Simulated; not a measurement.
**Geometry relaxation, with input and output: LuSeBr (part 1 of 2)**

The run: geometry relaxation of LuSeBr (slab, 3 atoms in the cell). Method and program: DFT PBE+D3(BJ), scalar-relativistic, plane waves, PAW, no spin polarisation.

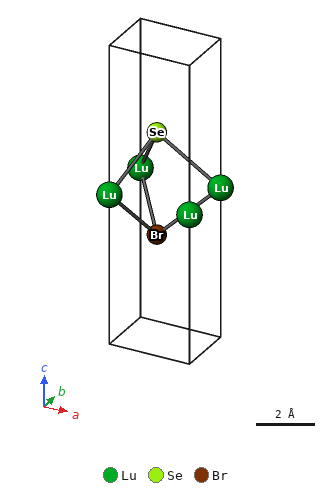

Fig. 1: The structure as given in the input (ball-and-stick view of the cell of the calculation, with the vacuum cut short, seen slightly off an axis). An atom can appear more than once, as a periodic image.

**The input**
```yaml
crystal:
  lattice:
    - [3.96595584, 0.0, 0.0]
    - [-1.98297792, 3.4346185077, 0.0]
    - [0.0, 0.0, 32.0]
  atoms:
    - { symbol: Lu, position: [0.0, 0.0, 0.5] }
    - { symbol: Se, position: [0.3333333333, 0.6666666667, 0.5570016729] }
    - { symbol: Br, position: [0.3333333333, 0.6666666667, 0.4429983271] }
  periodic: [true, true, false]
basis:
  ecutwfc: 420
kpoints:
  mp_grid: { grid: [6, 6, 1] }
hamiltonian:
  xc: pbe
  dispersion: d3bj
scf:
  occupations: { method: gaussian, width: 0.1 }
output:
  forces: true
  stress: true
  eigenvalues: true
relax:
  adjacent_minimum: "off"
  f_tol: 0.05
  max_steps: 80
  cell: { stress_2d_tol: 0.02 }
```

Hardware: 4 threads of Arm Neoverse V1, 24 GiB of memory available, shared host.

Command:
```bash
dft run input.yaml --threads 4 --pin off --max-ram 10240MiB --backend cpu --events-out ev --progress --plain --runs-dir out
```

**Log**
```
Engine: dft, aarch64-unknown-linux-gnu
Pseudopotentials: kind: paw
Pseudopotential: Lu, paw, valence charge 25, recommended cutoff 420 eV (normal), Lu.paw
Pseudopotential: Se, paw, valence charge 16, recommended cutoff 420 eV (normal), Se.paw
Pseudopotential: Br, paw, valence charge 7, recommended cutoff 420 eV (normal), Br.paw
Functional definition: PBE
  parameter kappa = 0.804
  parameter beta = 0.06672455060314922
  exchange = pbe_x(kappa = kappa, mu = beta*pi^2/3)
  correlation = pbe_c(beta = beta)
Crystal: 3 atoms, lattice volume = 435.889 Å³
Basis set: ecut = 420 eV, 8591 PW (Γ), exchange–correlation on 54×54×432 points (8 copies of the dense FFT grid, shifted against one another)
Bands: 29, of which v1, the nominal top of the filled ones, is band 24 counted from 1 (23 counted from 0)
Symmetry: 6 space group operations
Space group: P3m1 (ITA 156), of the structure as read, at distance tolerance 7.6e-5 Å
k-points: 7 of 36 (time reversal used)
Non-local potential: Lu, projectors of the file, l = 0: 3, l = 1: 2, l = 2: 2, l = 3: 3
Non-local potential: Se, projectors of the file, l = 0: 2, l = 1: 2, l = 2: 3, l = 3: 1
Non-local potential: Br, projectors of the file, l = 0: 2, l = 1: 2, l = 2: 2
PAW form: soft (Blöchl's): semilocal exchange-correlation on the pseudo side does not see the compensation charge
PAW one-centre angular grid: Lu, 590 points (default); XC on 64 Gauss nodes
PAW one-centre angular grid: Se, 590 points (default); XC on 64 Gauss nodes
PAW one-centre angular grid: Br, 110 points (default); XC on 64 Gauss nodes
Initial density: superposition of atomic densities (neutral atoms: chi_scale 0, normalization atom), corrected by the library's trained network
Initial wavefunctions: pseudopotential atomic-orbital guess
Functional: x = pbe(κ = 0.804, μ = 0.2195149727645171), c = pbe(β = 0.06672455060314922)
SCF iter   1: F=—  HF=-22989.679581 eV  |F-HF|=—  |Δ(HF+E_count)|=         —  Δρ=1.47e-3  dr2=5.81e-2  ethr=1.77e-3  ⟨swp⟩=11.4  Hψ=1275  notcnv=0
preconditioner: auto → Resta (q_TF=auto, 1.889 Å⁻¹)  ε∞=2.2  [insulator: Δε(μ)=1.344 eV  Ē_g=8.863 eV  σ=0.100 eV  W_gap=1.00  n_scr=48 (ndim 8)  ℏωp=9.7 eV  f_vac=0.776  D(μ)=0.00/eV (n_scr^D=0)  ε∞_Penn≈2.2  vacuum switching on, ρ_ref=5.7e-3 e/Å³]
SCF iter   2: F=—  HF=-22989.679369 eV  |F-HF|=—  |Δ(HF+E_count)|=   2.12e-4  Δρ=1.47e-3  dr2=5.22e-2  ethr=1.21e-4  ⟨swp⟩=4.0  Hψ=454  notcnv=0  defer=7
SCF iter   3: F=—  HF=-22989.674058 eV  |F-HF|=—  |Δ(HF+E_count)|=   5.31e-3  Δρ=5.16e-4  dr2=3.17e-3  ethr=1.09e-4  ⟨swp⟩=2.7  Hψ=263  notcnv=0  defer=7
SCF iter   4: F=—  HF=-22989.674126 eV  |F-HF|=—  |Δ(HF+E_count)|=   6.73e-5  Δρ=2.12e-4  dr2=2.42e-4  ethr=6.60e-6  ⟨swp⟩=2.9  Hψ=419  notcnv=0  defer=6
SCF iter   5: F=—  HF=-22989.674291 eV  |F-HF|=—  |Δ(HF+E_count)|=   1.65e-4  Δρ=8.98e-5  dr2=3.18e-5  ethr=5.03e-7  ⟨swp⟩=3.0  Hψ=427  notcnv=0  defer=6
SCF iter   6: F=—  HF=-22989.674451 eV  |F-HF|=—  |Δ(HF+E_count)|=   1.60e-4  Δρ=3.94e-5  dr2=6.24e-6  ethr=6.63e-8  ⟨swp⟩=3.6  Hψ=480  notcnv=0  defer=6
SCF iter   7: F=—  HF=-22989.674455 eV  |F-HF|=—  |Δ(HF+E_count)|=   3.88e-6  Δρ=1.26e-5  dr2=6.63e-7  ethr=1.30e-8  ⟨swp⟩=3.1  Hψ=481  notcnv=0  defer=6
SCF iter   8: F=-22989.674456 eV  HF=-22989.674456 eV  |F-HF|=1.08e-7  |Δ(HF+E_count)|=   1.13e-6  Δρ=4.04e-6  dr2=8.72e-8  ethr=2.08e-10  ⟨swp⟩=18.4  Hψ=1468  notcnv=0
SCF 1 converged in 8 iterations: F = -22989.674456 eV  dr2 = 8.72e-8
  greatest PAW one-centre occupation: 1.000 electrons in one spin orbital (limit 2), on the Se atom at site 1 (counted from 0), in its partial waves of l = 2
relax step   1: F+E_penalty+E_count = -22989.67445585 eV  Δ(F+E_penalty+E_count) = +0.000e0 eV  max|allowed force component| = 2.698e0 eV/Å  Δτ_max = 0.0000 Å  P = -2.710 N/m  Ω = 435.889 Å³  fix = [c, alpha, beta]  reactions: c +0.000 N/m  (8 SCF iters, dr2 threshold 1.00e-7 eV, accepted)
Crystal: 3 atoms, lattice volume = 432.662 Å³
Basis set: ecut = 420 eV, 8555 PW (Γ), exchange–correlation on 54×54×432 points (8 copies of the dense FFT grid, shifted against one another)
Initial density: handed on by an earlier stage of this run
Initial wavefunctions: those handed on with the density
iter 1 solved again at ethr=1.20e-3 eV; its pass at ethr=3.10e-3 eV (dr2=5.74e-1 eV) is discarded
SCF iter   1: F=—  HF=-22990.209160 eV  |F-HF|=—  |Δ(HF+E_count)|=         —  Δρ=4.37e-3  dr2=5.67e-1  ethr=1.20e-3  ⟨swp⟩=2.0  Hψ=1392  notcnv=0
preconditioner: auto → Resta (q_TF=auto, 1.891 Å⁻¹)  ε∞=2.2  [insulator: Δε(μ)=2.332 eV  Ē_g=9.027 eV  σ=0.100 eV  W_gap=1.00  n_scr=48 (ndim 8)  ℏωp=9.8 eV  f_vac=0.782  D(μ)=0.00/eV (n_scr^D=0)  ε∞_Penn≈2.2  vacuum switching on, ρ_ref=5.9e-3 e/Å³]
SCF iter   2: F=—  HF=-22990.143677 eV  |F-HF|=—  |Δ(HF+E_count)|=   6.55e-2  Δρ=3.84e-3  dr2=1.88e-1  ethr=1.18e-3  ⟨swp⟩=6.3  Hψ=526  notcnv=0  defer=4
SCF iter   3: F=—  HF=-22990.116036 eV  |F-HF|=—  |Δ(HF+E_count)|=   2.76e-2  Δρ=1.66e-3  dr2=1.19e-2  ethr=3.92e-4  ⟨swp⟩=4.9  Hψ=362  notcnv=0  defer=7
SCF iter   4: F=—  HF=-22990.116794 eV  |F-HF|=—  |Δ(HF+E_count)|=   7.58e-4  Δρ=4.94e-4  dr2=1.24e-3  ethr=2.49e-5  ⟨swp⟩=2.9  Hψ=406  notcnv=0  defer=7
SCF iter   5: F=—  HF=-22990.116763 eV  |F-HF|=—  |Δ(HF+E_count)|=   3.17e-5  Δρ=2.06e-4  dr2=1.70e-4  ethr=2.58e-6  ⟨swp⟩=3.0  Hψ=508  notcnv=0  defer=7
SCF iter   6: F=—  HF=-22990.116863 eV  |F-HF|=—  |Δ(HF+E_count)|=   1.00e-4  Δρ=1.12e-4  dr2=5.85e-5  ethr=3.55e-7  ⟨swp⟩=3.6  Hψ=458  notcnv=0  defer=7
SCF iter   7: F=—  HF=-22990.116851 eV  |F-HF|=—  |Δ(HF+E_count)|=   1.19e-5  Δρ=3.14e-5  dr2=6.98e-6  ethr=1.22e-7  ⟨swp⟩=3.0  Hψ=432  notcnv=0  defer=7
SCF iter   8: F=—  HF=-22990.116854 eV  |F-HF|=—  |Δ(HF+E_count)|=   3.06e-6  Δρ=9.10e-6  dr2=4.19e-7  ethr=1.45e-8  ⟨swp⟩=2.9  Hψ=348  notcnv=0  defer=7
SCF iter   9: F=-22990.116854 eV  HF=-22990.116854 eV  |F-HF|=2.23e-8  |Δ(HF+E_count)|=   5.65e-7  Δρ=2.81e-6  dr2=4.33e-8  ethr=6.25e-10  ⟨swp⟩=18.6  Hψ=1509  notcnv=0
SCF 2 converged in 9 iterations: F = -22990.116854 eV  dr2 = 4.33e-8
relax step   2: F+E_penalty+E_count = -22990.11685450 eV  Δ(F+E_penalty+E_count) = -4.424e-1 eV  max|allowed force component| = 4.109e-1 eV/Å  Δτ_max = 0.1905 Å  P = -1.128 N/m  Ω = 432.662 Å³  energy of the carried Pulay correction = +9.456e-5 eV  fix = [c, alpha, beta]  reactions: c -0.000 N/m  (9 SCF iters, dr2 threshold 3.00e-7 eV, accepted)
Crystal: 3 atoms, lattice volume = 423.537 Å³
Basis set: ecut = 420 eV, 8411 PW (Γ), exchange–correlation on 54×54×432 points (8 copies of the dense FFT grid, shifted against one another)
iter 1 solved again at ethr=2.15e-5 eV; its pass at ethr=3.10e-3 eV (dr2=1.03e-2 eV) is discarded
SCF iter   1: F=—  HF=-22990.143302 eV  |F-HF|=—  |Δ(HF+E_count)|=         —  Δρ=6.61e-4  dr2=1.04e-2  ethr=2.15e-5  ⟨swp⟩=2.3  Hψ=1523  notcnv=0
preconditioner: auto → Resta (q_TF=auto, 1.898 Å⁻¹)  ε∞=2.2  [insulator: Δε(μ)=2.488 eV  Ē_g=8.988 eV  σ=0.100 eV  W_gap=1.00  n_scr=48 (ndim 8)  ℏωp=9.9 eV  f_vac=0.779  D(μ)=0.00/eV (n_scr^D=0)  ε∞_Penn≈2.2  vacuum switching on, ρ_ref=5.9e-3 e/Å³]
SCF iter   2: F=—  HF=-22990.141564 eV  |F-HF|=—  |Δ(HF+E_count)|=   1.74e-3  Δρ=4.75e-4  dr2=2.33e-3  ethr=2.15e-5  ⟨swp⟩=2.9  Hψ=287  notcnv=0
SCF iter   3: F=—  HF=-22990.141267 eV  |F-HF|=—  |Δ(HF+E_count)|=   2.97e-4  Δρ=2.19e-4  dr2=4.11e-4  ethr=4.86e-6  ⟨swp⟩=2.3  Hψ=231  notcnv=0
SCF iter   4: F=—  HF=-22990.141247 eV  |F-HF|=—  |Δ(HF+E_count)|=   2.03e-5  Δρ=1.01e-4  dr2=9.55e-5  ethr=8.57e-7  ⟨swp⟩=2.7  Hψ=331  notcnv=0
SCF iter   5: F=—  HF=-22990.141352 eV  |F-HF|=—  |Δ(HF+E_count)|=   1.05e-4  Δρ=4.01e-5  dr2=5.65e-6  ethr=1.99e-7  ⟨swp⟩=2.9  Hψ=361  notcnv=0
SCF iter   6: F=—  HF=-22990.141355 eV  |F-HF|=—  |Δ(HF+E_count)|=   2.74e-6  Δρ=2.12e-5  dr2=1.49e-6  ethr=1.18e-8  ⟨swp⟩=3.0  Hψ=471  notcnv=0
SCF iter   7: F=-22990.141355 eV  HF=-22990.141355 eV  |F-HF|=4.51e-10  |Δ(HF+E_count)|=   1.61e-7  Δρ=5.65e-6  dr2=1.68e-7  ethr=6.25e-10  ⟨swp⟩=11.9  Hψ=1665  notcnv=0
SCF 3 converged in 7 iterations: F = -22990.141355 eV  dr2 = 1.68e-7
relax step   3: F+E_penalty+E_count = -22990.14135499 eV  Δ(F+E_penalty+E_count) = -2.450e-2 eV  max|allowed force component| = 1.180e-1 eV/Å  Δτ_max = 0.0292 Å  P = -0.719 N/m  Ω = 423.537 Å³  energy of the carried Pulay correction = +3.658e-4 eV  fix = [c, alpha, beta]  reactions: c -0.000 N/m  (7 SCF iters, dr2 threshold 3.00e-7 eV, accepted)
Crystal: 3 atoms, lattice volume = 414.432 Å³
Basis set: ecut = 420 eV, 8159 PW (Γ), exchange–correlation on 54×54×432 points (8 copies of the dense FFT grid, shifted against one another)
iter 1 solved again at ethr=1.78e-5 eV; its pass at ethr=3.10e-3 eV (dr2=8.53e-3 eV) is discarded
SCF iter   1: F=—  HF=-22990.150359 eV  |F-HF|=—  |Δ(HF+E_count)|=         —  Δρ=5.99e-4  dr2=8.51e-3  ethr=1.78e-5  ⟨swp⟩=2.3  Hψ=1544  notcnv=0
preconditioner: auto → Resta (q_TF=auto, 1.905 Å⁻¹)  ε∞=2.2  [insulator: Δε(μ)=2.380 eV  Ē_g=9.039 eV  σ=0.100 eV  W_gap=1.00  n_scr=36 (ndim 8)  ℏωp=10.0 eV  f_vac=0.780  D(μ)=0.00/eV (n_scr^D=0)  ε∞_Penn≈2.2  vacuum switching on, ρ_ref=5.9e-3 e/Å³]
SCF iter   2: F=—  HF=-22990.148394 eV  |F-HF|=—  |Δ(HF+E_count)|=   1.97e-3  Δρ=2.76e-4  dr2=4.39e-4  ethr=1.77e-5  ⟨swp⟩=2.3  Hψ=253  notcnv=0
SCF iter   3: F=—  HF=-22990.148349 eV  |F-HF|=—  |Δ(HF+E_count)|=   4.44e-5  Δρ=1.29e-4  dr2=1.17e-4  ethr=9.14e-7  ⟨swp⟩=3.6  Hψ=436  notcnv=0
SCF iter   4: F=—  HF=-22990.148487 eV  |F-HF|=—  |Δ(HF+E_count)|=   1.38e-4  Δρ=9.13e-5  dr2=1.48e-4  ethr=2.44e-7  ⟨swp⟩=2.3  Hψ=334  notcnv=0
SCF iter   5: F=—  HF=-22990.148467 eV  |F-HF|=—  |Δ(HF+E_count)|=   1.96e-5  Δρ=3.32e-5  dr2=9.58e-6  ethr=2.44e-7  ⟨swp⟩=2.4  Hψ=262  notcnv=0
SCF iter   6: F=—  HF=-22990.148466 eV  |F-HF|=—  |Δ(HF+E_count)|=   9.28e-7  Δρ=1.17e-5  dr2=1.08e-6  ethr=2.00e-8  ⟨swp⟩=3.4  Hψ=458  notcnv=0
SCF iter   7: F=—  HF=-22990.148466 eV  |F-HF|=—  |Δ(HF+E_count)|=   2.77e-8  Δρ=6.16e-6  dr2=1.68e-7  ethr=6.25e-10  ⟨swp⟩=15.0  Hψ=1527  notcnv=0
SCF iter   8: F=-22990.148466 eV  HF=-22990.148466 eV  |F-HF|=4.60e-8  |Δ(HF+E_count)|=   5.51e-8  Δρ=3.01e-6  dr2=3.44e-8  ethr=3.50e-10  ⟨swp⟩=8.1  Hψ=1117  notcnv=0
SCF 4 converged in 8 iterations: F = -22990.148466 eV  dr2 = 3.44e-8
relax step   4: F+E_penalty+E_count = -22990.14846610 eV  Δ(F+E_penalty+E_count) = -7.111e-3 eV  max|allowed force component| = 1.944e-2 eV/Å  Δτ_max = 0.0120 Å  P = +0.049 N/m  Ω = 414.432 Å³  energy of the carried Pulay correction = +6.423e-4 eV  fix = [c, alpha, beta]  reactions: c +0.000 N/m  (8 SCF iters, dr2 threshold 3.00e-7 eV, accepted)
Crystal: 3 atoms, lattice volume = 415.075 Å³
Basis set: ecut = 420 eV, 8171 PW (Γ), exchange–correlation on 54×54×432 points (8 copies of the dense FFT grid, shifted against one another)
iter 1 solved again at ethr=1.59e-7 eV; its pass at ethr=3.10e-3 eV (dr2=7.62e-5 eV) is discarded
SCF iter   1: F=—  HF=-22990.148395 eV  |F-HF|=—  |Δ(HF+E_count)|=         —  Δρ=5.29e-5  dr2=7.22e-5  ethr=1.59e-7  ⟨swp⟩=3.4  Hψ=1304  notcnv=0
preconditioner: auto → Resta (q_TF=auto, 1.904 Å⁻¹)  ε∞=2.2  [insulator: Δε(μ)=2.384 eV  Ē_g=9.043 eV  σ=0.100 eV  W_gap=1.00  n_scr=36 (ndim 8)  ℏωp=10.0 eV  f_vac=0.780  D(μ)=0.00/eV (n_scr^D=0)  ε∞_Penn≈2.2  vacuum switching on, ρ_ref=5.9e-3 e/Å³]
SCF iter   2: F=—  HF=-22990.148392 eV  |F-HF|=—  |Δ(HF+E_count)|=   3.49e-6  Δρ=3.03e-5  dr2=7.06e-6  ethr=1.50e-7  ⟨swp⟩=2.1  Hψ=242  notcnv=0
SCF iter   3: F=—  HF=-22990.148391 eV  |F-HF|=—  |Δ(HF+E_count)|=   4.95e-7  Δρ=1.29e-5  dr2=1.76e-6  ethr=1.47e-8  ⟨swp⟩=3.9  Hψ=406  notcnv=0
SCF iter   4: F=—  HF=-22990.148496 eV  |F-HF|=—  |Δ(HF+E_count)|=   1.05e-4  Δρ=7.73e-6  dr2=5.58e-7  ethr=3.67e-9  ⟨swp⟩=3.0  Hψ=323  notcnv=0
SCF iter   5: F=—  HF=-22990.148496 eV  |F-HF|=—  |Δ(HF+E_count)|=   3.20e-8  Δρ=2.04e-6  dr2=2.10e-8  ethr=1.16e-9  ⟨swp⟩=2.3  Hψ=255  notcnv=0
SCF iter   6: F=—  HF=-22990.148496 eV  |F-HF|=—  |Δ(HF+E_count)|=   2.04e-8  Δρ=1.18e-6  dr2=4.61e-9  ethr=6.77e-12  ⟨swp⟩=12.4  Hψ=1581  notcnv=0
SCF iter   7: F=-22990.148496 eV  HF=-22990.148496 eV  |F-HF|=6.15e-10  |Δ(HF+E_count)|=   2.40e-9  Δρ=3.49e-7  dr2=5.36e-10  ethr=6.77e-12  ⟨swp⟩=6.9  Hψ=1108  notcnv=0
SCF 5 converged in 7 iterations: F = -22990.148496 eV  dr2 = 5.36e-10
relax step   5: F+E_penalty+E_count = -22990.14849609 eV  Δ(F+E_penalty+E_count) = -2.999e-5 eV  max|allowed force component| = 1.965e-3 eV/Å  Δτ_max = 0.0015 Å  P = -0.001 N/m  Ω = 415.075 Å³  energy of the carried Pulay correction = +6.226e-4 eV  fix = [c, alpha, beta]  reactions: c -0.000 N/m  (7 SCF iters, dr2 threshold 3.25e-9 eV, accepted)
Initial wavefunctions: pseudopotential atomic-orbital guess (no wavefunctions were taken with the density)
iter 1 solved again at ethr=1.20e-6 eV; its pass at ethr=3.10e-3 eV (dr2=5.75e-4 eV) is discarded
```

Cost: the PBE+D3(BJ) cell relaxation behind this (3 atoms in its input) took 22 s of wall time on 4 threads of Arm Neoverse V1. The machine was shared with other jobs. The program was a development build.
